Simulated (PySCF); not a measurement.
**C6H10N2Si: density, localisation and related maps**

Input

```
{"job": {"kind": "nmr", "xc": "PBE0", "basis": "pcSseg-1"}, "charge": 0, "multiplicity": 1}
C      4.164326     0.175863     0.600397
C      2.849945    -0.026903     0.031251
C      1.771943    -0.213590    -0.457800
C      0.447333    -0.398141    -1.021158
N     -0.575245    -0.269733     0.008911
C     -1.924760    -0.355614    -0.515482
Si    -3.161602    -0.319882     0.932802
C     -2.969211     1.371235     1.709164
N     -2.830356     2.412403     2.167374
H      4.353674    -0.565768     1.376070
H      4.231730     1.171532     1.038219
H      4.924020     0.078545    -0.174958
H      0.305325     0.328238    -1.845966
H      0.369160    -1.407999    -1.444367
H     -0.443328     0.607744     0.504524
H     -2.011051    -1.310767    -1.044064
H     -2.145925     0.431037    -1.259945
H     -2.818860    -1.300510     1.958645
H     -4.546923    -0.398440     0.459250
```

Launched as:

```sh
OMP_NUM_THREADS=1 python probes_run.py task.json out
```

Geometry: GFN2-xTB.

These are results of PBE0/pcSseg-1, SCF density, gas phase, non-relativistic (PySCF), not measurements.

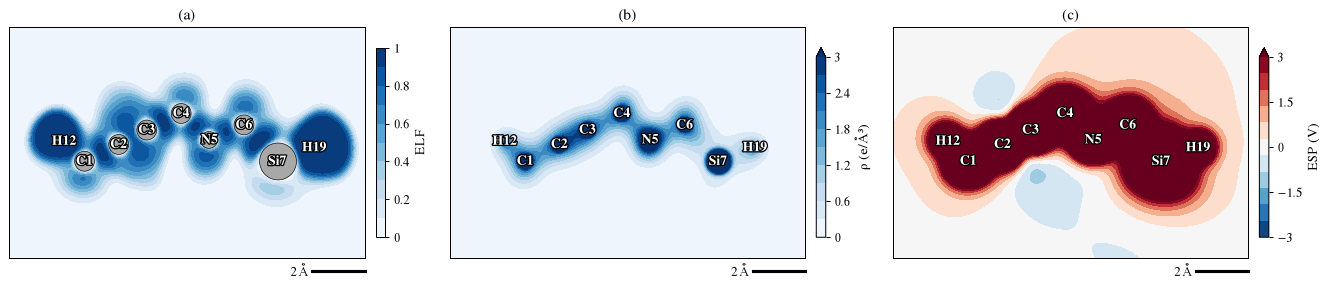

Figure 1. (a) electron localisation function; (b) electron density; (c) electrostatic potential on the plane of atoms C2, C1 and H12. Grey discs cover the atomic cores in the ELF map.

Question: What do the fields say about this system?

Answer: The section cuts through C, N, Si and H sites.
C–C (1.20 Å): ρ at the midpoint is about 2.7 e/Å³; the ELF peaks at about 0.85 between the atoms; a short, multiple covalent bond.
C–H (1.09 Å): ρ is about 2 e/Å³ halfway; the ELF climbs to about 1 towards the hydrogen, as it does in any bond to H: an ordinary covalent bond to hydrogen.
Si–H (1.47 Å): the density is about 0.81 e/Å³ at the midpoint; the ELF climbs to about 1 towards the hydrogen.
In this plane, outside the dense part of the molecule, the potential is most negative (−0.9 V) near C2.

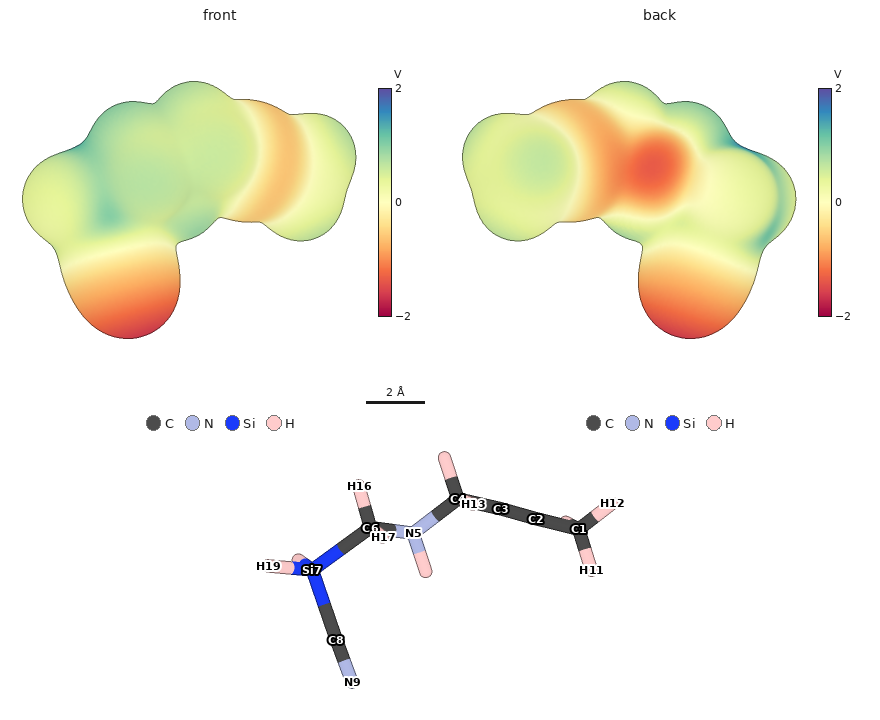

Figure 2. The molecular electrostatic potential painted on the density surface at 0.001 e/bohr³, seen from the front and from behind; the colour scale runs from red (negative) to blue (positive). The bare structure is drawn below in the same view.

Question: Which sites attract a positive test charge, and which a negative one?

Answer: A positive charge is drawn to the negative regions and a negative charge to the positive ones. The most negative region (about −1.6 V) lies over N9, the most positive (about +1.4 V) over Si7. N9 is a likely acceptor of a hydrogen bond.

Question: What dipole moment does the calculation give?

Answer: Its dipole moment is 3.46 D.

Time and hardware: the PBE0/pcSseg-1 NMR shielding run behind this (19 atoms in its input) needed 54 s of wall time on one thread of Arm Neoverse V1, with a peak memory of 0.93 GiB. The host was shared with other jobs, which can slow a run.
